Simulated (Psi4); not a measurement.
# CCl2GaN: molecular dynamics (part 1 of 2)

- system: CCl2GaN, SMILES N#[C][Ga]([Cl])[Cl]
- method: PBE0/def2-SVP, RKS (Psi4 1.11)

The geometry comes from this level: PBE0-D4/def2-TZVP.

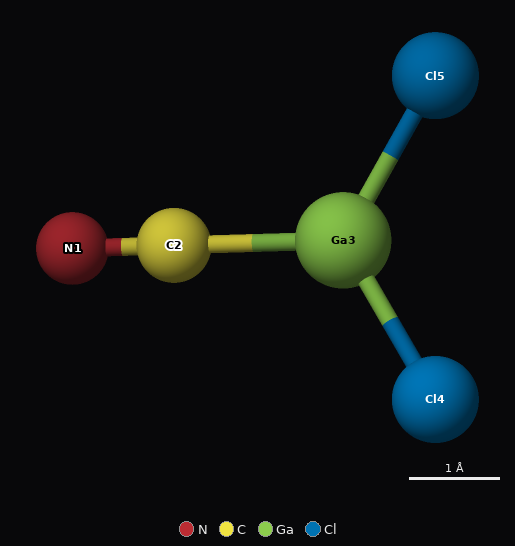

**Figure 1.** The input geometry (ball-and-stick view, seen at a tilt; atoms are numbered from 1 in the order of the input). Sticks mark near contacts. Bond lengths as drawn: Cl–Ga 2.11 Å, C–Ga 1.92 Å and C–N 1.15 Å.

**Input file (ccl2gan_ase.py)**
```python
import numpy as np
from ase.calculators.psi4 import Psi4
from ase.io import read
from ase import units
from ase.md.velocitydistribution import MaxwellBoltzmannDistribution, Stationary
from ase.md.verlet import VelocityVerlet

atoms = read('ccl2gan.xyz')
calc = Psi4(atoms=atoms, method='pbe0', basis='def2-SVP', memory='1600MB', num_threads=1, charge=0, multiplicity=1, label='psi4-calc')
atoms.calc = calc

MaxwellBoltzmannDistribution(atoms, temperature_K=300.0, rng=np.random.default_rng(929))
Stationary(atoms)
dyn = VelocityVerlet(atoms, 0.25 * units.fs)
def show():
    ep, ek = atoms.get_potential_energy(), atoms.get_kinetic_energy()
    print(f'step {dyn.nsteps:3d}  Epot {ep:14.6f}  Ekin {ek:9.6f}  Etot {ep + ek:14.6f} eV  T {atoms.get_temperature():7.1f} K')
dyn.attach(show)
dyn.run(40)
```

**File ccl2gan.xyz**
```
5
CCl2GaN
N      0.909600    -1.318100     1.914000
C      0.493500    -0.715000     1.025200
Ga    -0.199400     0.288700    -0.455700
Cl    -1.735500    -0.526200    -1.643200
Cl     0.581700     2.197000    -0.881800
```

Run as:
```bash
python ccl2gan_ase.py
```

**The program's output**
```
gradient() will perform analytic gradient computation.

   => Loading Basis Set <=

    Name: DEF2-SVP
    Role: ORBITAL
    Keyword: BASIS

         ---------------------------------------------------------
                                   SCF
                              RKS Reference
                        1 Threads,   1525 MiB Core
         ---------------------------------------------------------

  ==> Geometry <==

    Molecular point group: c1
    Full point group: C1

    Geometry (in Angstrom), charge = 0, multiplicity = 1:

       Center              X                  Y                   Z               Mass
    ------------   -----------------  -----------------  -----------------  -----------------
         N            1.128743514607    -1.581010268971     2.405556516083    14.003074004430
         C            0.733221172394    -0.985480435032     1.503367758312    12.000000000000
         GA           0.040709338133    -0.042876890035     0.015585526343    68.925573500000
         CL          -1.559186526567    -0.849707974942    -1.127769016427    34.968852682000
         CL           0.775333314033     1.905507076783    -0.382141555646    34.968852682000

  Running in c1 symmetry.

  Rotational constants: A =      0.07096  B =      0.06749  C =      0.03461 [cm^-1]
  Rotational constants: A =   2127.26670  B =   2023.30138  C =   1037.67066 [MHz]
  Nuclear repulsion =  472.427978155448614

  Charge       = 0
  Multiplicity = 1
  Electrons    = 78
  Nalpha       = 39
  Nbeta        = 39

  ==> Algorithm <==

  SCF Algorithm Type is DF.
  DIIS enabled.
  MOM disabled.
  Fractional occupation disabled.
  Guess Type is SAD.
  Energy threshold   = 1.00e-08
  Density threshold  = 1.00e-08
  Integral threshold = 1.00e-12

  ==> Primary Basis <==

  Basis Set: DEF2-SVP
    Blend: DEF2-SVP
    Number of shells: 40
    Number of basis functions: 96
    Number of Cartesian functions: 103
    Spherical Harmonics?: true
    Max angular momentum: 2

  ==> DFT Potential <==

   => LibXC <=

    Version 7.1.2

   => Composite Functional: PBE0 <=

    PBE0 Hyb-GGA Exchange-Correlation Functional

    Deriv               =              1
    GGA                 =           TRUE
    Meta                =          FALSE

    Exchange Hybrid     =           TRUE
    MP2 Hybrid          =          FALSE

   => Exchange Functionals <=

    0.7500   Perdew, Burke & Ernzerhof

   => Exact (HF) Exchange <=

    0.2500               HF

   => Correlation Functionals <=

    1.0000   Perdew, Burke & Ernzerhof

   => LibXC Density Thresholds  <==

    XC_HYB_GGA_XC_PBEH:  1.00E-15

   => Molecular Quadrature <=

    Radial Scheme          =       TREUTLER
    Pruning Scheme         =           NONE
    Nuclear Scheme         =       TREUTLER

    Blocking Scheme        =         OCTREE
    BS radius alpha        =              1
    Pruning alpha          =              1
    Radial Points          =             75
    Spherical Points       =            302
    Total Points           =         107350
    Total Blocks           =            892
    Max Points             =            256
    Max Functions          =             89
    Weights Tolerance      =       1.00E-15

   => Loading Basis Set <=

    Name: (DEF2-SVP AUX)
    Role: JKFIT
    Keyword: DF_BASIS_SCF

  ==> Integral Setup <==

  DFHelper Memory: AOs need 0.049 GiB; user supplied 0.925 GiB.
  SCF_SUBTYPE=INCORE selected. In-core MEM_DF algorithm will be used.
  Using in-core AOs.

  ==> MemDFJK: Density-Fitted J/K Matrices <==

    J tasked:                   Yes
    K tasked:                   Yes
    wK tasked:                   No
    Memory [MiB]:               946
    Algorithm:                 Core
    Schwarz Cutoff:           1E-12
    Mask sparsity (%):       5.7943
    Fitting Condition:        1E-10

   => Auxiliary Basis Set <=

  Basis Set: (DEF2-SVP AUX)
    Blend: DEF2-UNIVERSAL-JKFIT
    Number of shells: 186
    Number of basis functions: 674
    Number of Cartesian functions: 863
    Spherical Harmonics?: true
    Max angular momentum: 5

  Cached 100.0% of DFT collocation blocks in 0.193 [GiB].

  Minimum eigenvalue in the overlap matrix is 3.0480660432E-03.
  Reciprocal condition number of the overlap matrix is 7.7069630561E-04.
    Using symmetric orthogonalization.

  ==> Pre-Iterations <==

  SCF Guess: Superposition of Atomic Densities via on-the-fly atomic UHF (no occupation information).

   -------------------------
    Irrep   Nso     Nmo
   -------------------------
     A         96      96
   -------------------------
    Total      96      96
   -------------------------

  ==> Iterations <==

                           Total Energy        Delta E     RMS |[F,P]|

   @DF-RKS iter SAD: -2933.29291857786211   -2.93329e+03   0.00000e+00
   @DF-RKS iter   1: -2935.01998606928510   -1.72707e+00   2.70567e-02 DIIS/ADIIS
   @DF-RKS iter   2: -2897.61364229892524    3.74063e+01   1.06910e-01 ADIIS
   @DF-RKS iter   3: -2935.19643326196410   -3.75828e+01   3.10057e-02 DIIS/ADIIS
   @DF-RKS iter   4: -2936.86157150834106   -1.66514e+00   4.65654e-03 DIIS/ADIIS
   @DF-RKS iter   5: -2936.81256424029425    4.90073e-02   5.56070e-03 DIIS/ADIIS
   @DF-RKS iter   6: -2936.93940319230023   -1.26839e-01   3.04679e-04 DIIS/ADIIS
   @DF-RKS iter   7: -2936.93987247358109   -4.69281e-04   9.45814e-05 DIIS
   @DF-RKS iter   8: -2936.93991657049992   -4.40969e-05   1.61040e-05 DIIS
   @DF-RKS iter   9: -2936.93991768388651   -1.11339e-06   4.40406e-06 DIIS
   @DF-RKS iter  10: -2936.93991776875828   -8.48718e-08   7.17840e-07 DIIS
   @DF-RKS iter  11: -2936.93991777109295   -2.33467e-09   1.86688e-07 DIIS
   @DF-RKS iter  12: -2936.93991777126848   -1.75532e-10   1.25987e-08 DIIS
   @DF-RKS iter  13: -2936.93991777127303   -4.54747e-12   6.34933e-09 DIIS
  Energy and wave function converged.

  ==> Post-Iterations <==

   Electrons on quadrature grid:
      Ntotal   =   77.9999952576 ; deviation = -4.742e-06

    Orbital Energies [Eh]
    ---------------------

    Doubly Occupied:

       1A   -372.962887     2A   -101.705704     3A   -101.704530
       4A    -46.127918     5A    -40.855729     6A    -40.852005
       7A    -40.851622     8A    -14.424974     9A    -10.283763
      10A     -9.556719    11A     -9.555704    12A     -7.295584
      13A     -7.294484    14A     -7.289900    15A     -7.288950
      16A     -7.288936    17A     -7.287934    18A     -5.656207
      19A     -3.930303    20A     -3.922702    21A     -3.921142
      22A     -0.962135    23A     -0.958285    24A     -0.957514
      25A     -0.952576    26A     -0.951147    27A     -0.943648
      28A     -0.859261    29A     -0.844860    30A     -0.572724
      31A     -0.460192    32A     -0.424755    33A     -0.397665
      34A     -0.395970    35A     -0.384230    36A     -0.375881
      37A     -0.362572    38A     -0.362174    39A     -0.355280

    Virtual:

      40A     -0.093887    41A     -0.054704    42A     -0.024130
      43A      0.050872    44A      0.067861    45A      0.098103
      46A      0.127679    47A      0.186374    48A      0.226672
      49A      0.227773    50A      0.301735    51A      0.375877
      52A      0.387944    53A      0.425830    54A      0.450675
      55A      0.521913    56A      0.524511    57A      0.555083
      58A      0.634418    59A      0.663539    60A      0.686417
      61A      0.693442    62A      0.759459    63A      0.759746
      64A      0.760663    65A      0.773897    66A      0.776345
      67A      0.808362    68A      0.814059    69A      0.817696
      70A      0.876600    71A      0.882357    72A      0.908089
      73A      0.920521    74A      0.972559    75A      0.980910
      76A      0.992219    77A      1.046513    78A      1.148293
      79A      1.204960    80A      1.253602    81A      1.257528
      82A      1.606135    83A      1.621322    84A      1.679539
      85A      1.726857    86A      1.990712    87A      2.023194
      88A      2.044264    89A      2.101855    90A      2.214731
      91A      2.252661    92A      2.257494    93A      2.758833
      94A      2.859704    95A      2.866907    96A      3.340277

    Final Occupation by Irrep:
              A
    DOCC [    39 ]
    NA   [    39 ]
    NB   [    39 ]

  @DF-RKS Final Energy: -2936.93991777127303

   => Energetics <=

    Nuclear Repulsion Energy =            472.4279781554486135
    One-Electron Energy =               -5019.4824941211663827
    Two-Electron Energy =                1718.2669128603970421
    DFT Exchange-Correlation Energy =    -108.1523146659523604
    Empirical Dispersion Energy =           0.0000000000000000
    VV10 Nonlocal Energy =                  0.0000000000000000
    Total Energy =                      -2936.9399177712730307

Computation Completed

Properties will be evaluated at   0.000000,   0.000000,   0.000000 [a0]

Properties computed using the SCF density matrix

 Multipole Moments:

 ------------------------------------------------------------------------------------
     Multipole            Electronic (a.u.)      Nuclear  (a.u.)        Total (a.u.)
 ------------------------------------------------------------------------------------

 L = 1.  Multiply by 2.5417464519 to convert [e a0] to [Debye]
 Dipole X            :         -0.6388288            0.4478963           -0.1909325
 Dipole Y            :          0.9772658           -0.6813471            0.2959187
 Dipole Z            :         -1.8622713            1.2732479           -0.5890234
 Magnitude           :                                                    0.6862738

 ------------------------------------------------------------------------------------

	total time  =          7 seconds =       0.12 minutes

         ------------------------------------------------------------
                                   SCF GRAD
         ------------------------------------------------------------

  ==> Geometry <==

    Molecular point group: c1
    Full point group: C1

    Geometry (in Angstrom), charge = 0, multiplicity = 1:

       Center              X                  Y                   Z               Mass
    ------------   -----------------  -----------------  -----------------  -----------------
         N            1.128743514607    -1.581010268971     2.405556516083    14.003074004430
         C            0.733221172394    -0.985480435032     1.503367758312    12.000000000000
         GA           0.040709338133    -0.042876890035     0.015585526343    68.925573500000
         CL          -1.559186526567    -0.849707974942    -1.127769016427    34.968852682000
         CL           0.775333314033     1.905507076783    -0.382141555646    34.968852682000

  Nuclear repulsion =  472.427978155448614

  ==> Basis Set <==

  Basis Set: DEF2-SVP
    Blend: DEF2-SVP
    Number of shells: 40
    Number of basis functions: 96
    Number of Cartesian functions: 103
    Spherical Harmonics?: true
    Max angular momentum: 2

  ==> DFJKGrad: Density-Fitted SCF Gradients <==

    Gradient:                    1
    J tasked:                  Yes
    K tasked:                  Yes
    wK tasked:                  No
    Integrals threads:           1
    Memory [MiB]:             1144
    Schwarz Cutoff:          1E-12
    Fitting Condition:       1E-10

   => Auxiliary Basis Set <=

  Basis Set: (DEF2-SVP AUX)
    Blend: DEF2-UNIVERSAL-JKFIT
    Number of shells: 186
    Number of basis functions: 674
    Number of Cartesian functions: 863
    Spherical Harmonics?: true
    Max angular momentum: 5

  ==> DFT Potential <==

   => LibXC <=

    Version 7.1.2

   => Composite Functional: PBE0 <=

    PBE0 Hyb-GGA Exchange-Correlation Functional

    Deriv               =              1
    GGA                 =           TRUE
    Meta                =          FALSE

    Exchange Hybrid     =           TRUE
    MP2 Hybrid          =          FALSE

   => Exchange Functionals <=

    0.7500   Perdew, Burke & Ernzerhof

   => Exact (HF) Exchange <=

    0.2500               HF

   => Correlation Functionals <=

    1.0000   Perdew, Burke & Ernzerhof

   => LibXC Density Thresholds  <==

    XC_HYB_GGA_XC_PBEH:  1.00E-15

   => Molecular Quadrature <=

    Radial Scheme          =       TREUTLER
    Pruning Scheme         =           NONE
    Nuclear Scheme         =       TREUTLER

    Blocking Scheme        =         OCTREE
    BS radius alpha        =              1
    Pruning alpha          =              1
    Radial Points          =             75
    Spherical Points       =            302
    Total Points           =         107350
    Total Blocks           =            892
    Max Points             =            256
    Max Functions          =             89
    Weights Tolerance      =       1.00E-15

  -Total Gradient:
     Atom            X                  Y                   Z
    ------   -----------------  -----------------  -----------------
       1       -0.008082738649     0.011074214475    -0.017756321272
       2        0.004393576930    -0.004654423070     0.011016585436
       3        0.006772606524    -0.006483742345     0.006378004483
       4       -0.003377700368    -0.000829971130    -0.001048046729
       5        0.000091618119     0.000823176577     0.001220585178

	total time  =          2 seconds =       0.03 minutes
```

**Standard output**
```
step   0  Epot  -79918.218277  Ekin  0.152311  Etot  -79918.065967 eV  T   235.7 K
step   1  Epot  -79918.219349  Ekin  0.153376  Etot  -79918.065973 eV  T   237.3 K
step   2  Epot  -79918.220310  Ekin  0.154331  Etot  -79918.065980 eV  T   238.8 K
step   3  Epot  -79918.221113  Ekin  0.155127  Etot  -79918.065986 eV  T   240.0 K
step   4  Epot  -79918.221718  Ekin  0.155726  Etot  -79918.065992 eV  T   241.0 K
step   5  Epot  -79918.222096  Ekin  0.156098  Etot  -79918.065998 eV  T   241.5 K
step   6  Epot  -79918.222226  Ekin  0.156223  Etot  -79918.066003 eV  T   241.7 K
step   7  Epot  -79918.222101  Ekin  0.156093  Etot  -79918.066008 eV  T   241.5 K
step   8  Epot  -79918.221722  Ekin  0.155710  Etot  -79918.066012 eV  T   240.9 K
step   9  Epot  -79918.221105  Ekin  0.155089  Etot  -79918.066016 eV  T   240.0 K
step  10  Epot  -79918.220273  Ekin  0.154254  Etot  -79918.066020 eV  T   238.7 K
step  11  Epot  -79918.219261  Ekin  0.153238  Etot  -79918.066023 eV  T   237.1 K
step  12  Epot  -79918.218109  Ekin  0.152083  Etot  -79918.066026 eV  T   235.3 K
step  13  Epot  -79918.216862  Ekin  0.150833  Etot  -79918.066029 eV  T   233.4 K
step  14  Epot  -79918.215571  Ekin  0.149539  Etot  -79918.066032 eV  T   231.4 K
step  15  Epot  -79918.214283  Ekin  0.148248  Etot  -79918.066035 eV  T   229.4 K
step  16  Epot  -79918.213049  Ekin  0.147010  Etot  -79918.066039 eV  T   227.5 K
step  17  Epot  -79918.211911  Ekin  0.145868  Etot  -79918.066042 eV  T   225.7 K
step  18  Epot  -79918.210908  Ekin  0.144861  Etot  -79918.066047 eV  T   224.1 K
step  19  Epot  -79918.210073  Ekin  0.144022  Etot  -79918.066052 eV  T   222.8 K
step  20  Epot  -79918.209429  Ekin  0.143371  Etot  -79918.066057 eV  T   221.8 K
step  21  Epot  -79918.208987  Ekin  0.142923  Etot  -79918.066064 eV  T   221.1 K
step  22  Epot  -79918.208752  Ekin  0.142681  Etot  -79918.066071 eV  T   220.8 K
step  23  Epot  -79918.208717  Ekin  0.142638  Etot  -79918.066079 eV  T   220.7 K
step  24  Epot  -79918.208864  Ekin  0.142776  Etot  -79918.066088 eV  T   220.9 K
step  25  Epot  -79918.209166  Ekin  0.143069  Etot  -79918.066097 eV  T   221.4 K
step  26  Epot  -79918.209589  Ekin  0.143482  Etot  -79918.066107 eV  T   222.0 K
step  27  Epot  -79918.210092  Ekin  0.143974  Etot  -79918.066117 eV  T   222.8 K
step  28  Epot  -79918.210628  Ekin  0.144500  Etot  -79918.066128 eV  T   223.6 K
step  29  Epot  -79918.211150  Ekin  0.145010  Etot  -79918.066140 eV  T   224.4 K
step  30  Epot  -79918.211608  Ekin  0.145457  Etot  -79918.066151 eV  T   225.1 K
step  31  Epot  -79918.211955  Ekin  0.145792  Etot  -79918.066163 eV  T   225.6 K
step  32  Epot  -79918.212147  Ekin  0.145974  Etot  -79918.066174 eV  T   225.9 K
step  33  Epot  -79918.212150  Ekin  0.145965  Etot  -79918.066185 eV  T   225.8 K
step  34  Epot  -79918.211934  Ekin  0.145739  Etot  -79918.066195 eV  T   225.5 K
step  35  Epot  -79918.211481  Ekin  0.145276  Etot  -79918.066204 eV  T   224.8 K
step  36  Epot  -79918.210784  Ekin  0.144571  Etot  -79918.066213 eV  T   223.7 K
step  37  Epot  -79918.209849  Ekin  0.143628  Etot  -79918.066220 eV  T   222.2 K
step  38  Epot  -79918.208692  Ekin  0.142465  Etot  -79918.066227 eV  T   220.4 K
step  39  Epot  -79918.207340  Ekin  0.141108  Etot  -79918.066232 eV  T   218.3 K
step  40  Epot  -79918.205833  Ekin  0.139597  Etot  -79918.066236 eV  T   216.0 K
```

**Trajectory as extended XYZ (Å, eV, eV/Å), 41 frames, from step=0 to step=40**
```
5
Properties=species:S:1:pos:R:3:forces:R:3 step=0 energy=-79918.21893
N     0.9096   -1.3181    1.9140    0.3816  -0.5527   0.8154
C     0.4935   -0.7150    1.0252   -0.3725   0.5394  -0.7963
Ga   -0.1994    0.2887   -0.4557    0.0696  -0.1039   0.1511
Cl   -1.7355   -0.5262   -1.6432   -0.1527  -0.0672  -0.1275
Cl    0.5817    2.1970   -0.8818    0.0678   0.1930  -0.0558
5
Properties=species:S:1:pos:R:3:forces:R:3 step=1 energy=-79918.22000
N     0.9098   -1.3171    1.9143    0.3347  -0.4838   0.7156
C     0.4939   -0.7136    1.0244   -0.3165   0.4553  -0.6783
Ga   -0.1987    0.2882   -0.4561    0.0549  -0.0867   0.1298
Cl   -1.7365   -0.5265   -1.6425   -0.1451  -0.0639  -0.1233
Cl    0.5812    2.1974   -0.8815    0.0664   0.1885  -0.0565
5
Properties=species:S:1:pos:R:3:forces:R:3 step=2 energy=-79918.22096
N     0.9100   -1.3160    1.9146    0.2842  -0.4097   0.6079
C     0.4942   -0.7122    1.0236   -0.2565   0.3655  -0.5516
Ga   -0.1981    0.2876   -0.4565    0.0399  -0.0689   0.1076
Cl   -1.7374   -0.5268   -1.6418   -0.1374  -0.0605  -0.1191
Cl    0.5806    2.1979   -0.8812    0.0650   0.1840  -0.0571
5
Properties=species:S:1:pos:R:3:forces:R:3 step=3 energy=-79918.22176
N     0.9103   -1.3151    1.9150    0.2310  -0.3313   0.4938
C     0.4946   -0.7107    1.0227   -0.1933   0.2711  -0.4179
Ga   -0.1974    0.2871   -0.4570    0.0245  -0.0508   0.0847
Cl   -1.7384   -0.5271   -1.6412   -0.1296  -0.0571  -0.1148
Cl    0.5801    2.1984   -0.8809    0.0636   0.1795  -0.0577
```

The Psi4 run behind this (5 atoms in its input) took 6.4 min of wall time on one thread of AMD EPYC 7R43 (Zen 3). The host was shared, so the time is rough.
